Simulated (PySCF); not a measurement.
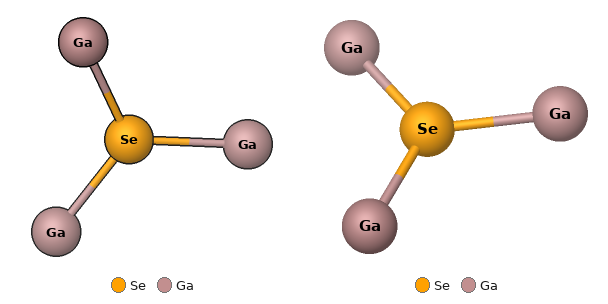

Two views of one molecule.

The species has charge +1 and is a spin singlet. Computed geometry: PBE0/def2-SVP optimisation.

Describe the molecule.

It has 4 atoms: 3 gallium and 1 selenium (Ga3Se(+)). This geometry has D3h symmetry. All atoms lie on one plane. Coordination: 1 Se trigonal planar.

More results for the same structure follow; atom numbers are the same in all pictures, views and colours differ.

Shape

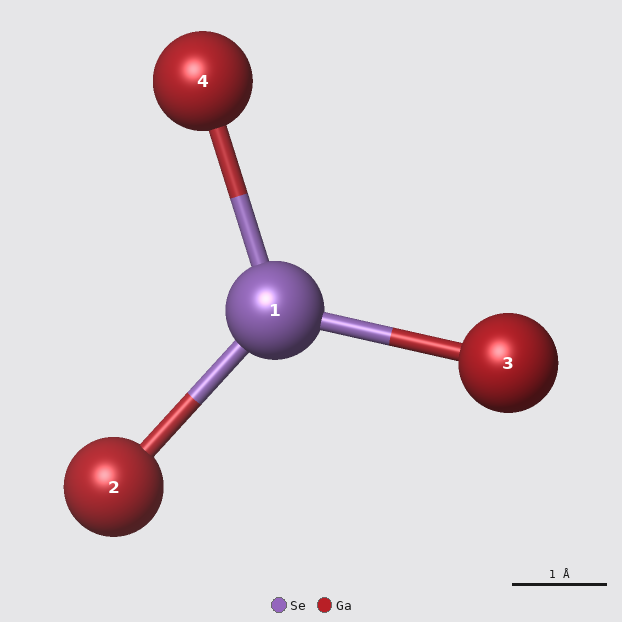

The atoms are numbered.

List the bonds and their lengths.

| bond | length (Å) |
| --- | --- |
| Se1–Ga2 | 2.582 |
| Se1–Ga3 | 2.582 |
| Se1–Ga4 | 2.582 |

Electronic properties

Level of theory: RKS-based PBE0, Se def2-SVP, Ga def2-SVP; non-relativistic; density fitting (PySCF 2.14.0).

> Give the mean static polarisability at this level.

133.0 bohr³.

> Give the harmonic zero-point energy at this level.

3.9 kJ/mol.

> Estimate the LUMO energy (Kohn–Sham orbital).

−6.00 eV.

> What is the HOMO energy (Kohn–Sham orbital)?

−10.71 eV.

Charges

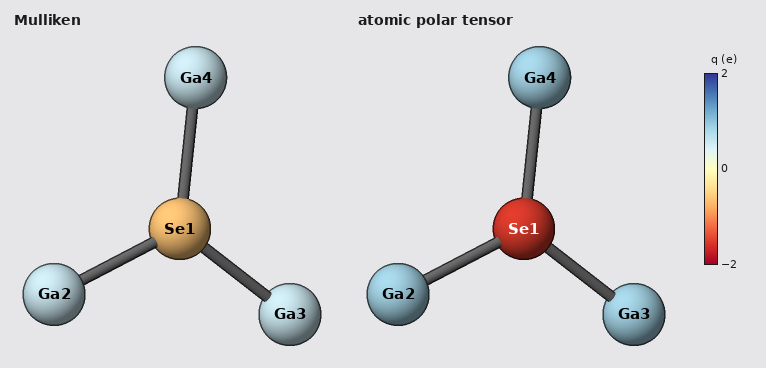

Atomic charges of one calculation by 2 schemes, on one colour scale. Level of theory: PBE0/def2-SVP (PySCF 2.14.0).

> Which scheme gives the most polar picture (largest mean size of the charges)?

The atomic polar tensor charges are the largest in size here.

List the charges (e), one line for each set of equivalent atoms.

```json
{"atom": "Se1", "Mulliken": "−0.62", "atomic polar tensor": "−1.52"}
{"atom": "Ga2, Ga3, Ga4", "Mulliken": "0.54", "atomic polar tensor": "0.84"}
```

Vibrations

Harmonic vibrations computed with RKS-based PBE0, Se def2-SVP, Ga def2-SVP; non-relativistic; density fitting (PySCF 2.14.0) at a stationary point of the same level.

> How many vibrational modes are there, and where do they lie?

6 modes: 27, 41, 41, 157, 195, 195 cm⁻¹.

Mulliken values depend strongly on the basis set and can even reverse the polarity of a bond. Its softest mode lies under 30 cm⁻¹, so another, bent or twisted shape can't be ruled out.

The PySCF run behind this (4 atoms in its input) needed 32 s of wall time on 4 threads (processor not recorded).
